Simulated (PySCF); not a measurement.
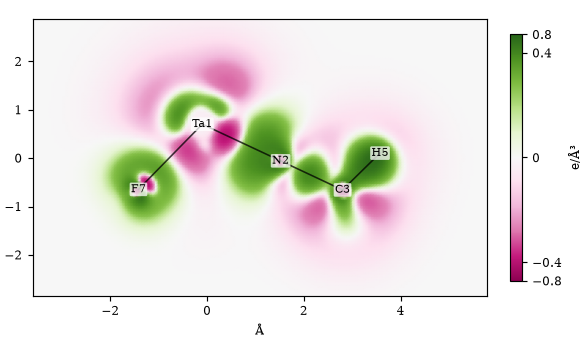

*Ta(NMe)F3 (CH$_{3}$F$_{3}$NTa). Deformation density (molecule less spherical, spin-averaged free atoms) in the plane of Ta1, N2, C3, H5 and F7; colour scale in e/Å³, logarithmic beyond ±0.1; green: gain, pink: loss.*

Method: PBE/def2-SVPD; geometry: GFN2-xTB; program: PySCF. Core potentials replace the inner electrons of Ta; spin–orbit coupling isn't included. This is a single-reference result, which may miss multireference character in this system. No frequency check shows the geometry to be a minimum. GFN2-xTB bond lengths at metals and heavier atoms can be off by up to 0.1 Å and shapes distorted, which carries into these values.

Cartesian coordinates (Å):

```
Ta1      0.2209    0.0000   -0.0000
N2      -1.5667   -0.0006    0.0000
C3      -2.9800    0.0004    0.0000
H4      -3.3593    0.6322   -0.8089
H5      -3.3592   -1.0170   -0.1434
H6      -3.3593    0.3839    0.9521
F7       0.8442    1.7134    0.4822
F8       0.8445   -0.4392   -1.7249
F9       0.8444   -1.2743    1.2429
```

Question: How much density has each bond in this plane gained at its critical point, relative to the free atoms?

Answer: C3–H5: +0.66 e/Å³ at the bond critical point (bond length 1.09 Å). N2–C3: +0.27 e/Å³ at the bond critical point (bond length 1.41 Å). Ta1–N2: +0.11 e/Å³ at the bond critical point (bond length 1.79 Å); up to 0.6 Å beside the axis the gain reaches +0.31 e/Å³. Ta1–F7: +0.02 e/Å³ at the bond critical point (bond length 1.89 Å); up to 0.6 Å beside the axis the gain reaches +0.20 e/Å³. In all, 2.1 electrons gather in the regions of gain relative to the promolecule. A small or negative value marks a very polar bond, one between electron-rich atoms, whose free-atom densities already overlap strongly, a long bond to a heavier atom, or a closed-shell contact such as a hydrogen bond.

Question: Where do the Hirshfeld charges lie?

Answer: The highest Hirshfeld charge is on Ta1 (+0.82 e), the lowest on N2 (−0.26 e).

Run time: 32 s on 1 thread of Arm Neoverse V1 (shared host), peak memory 0.59 GiB.
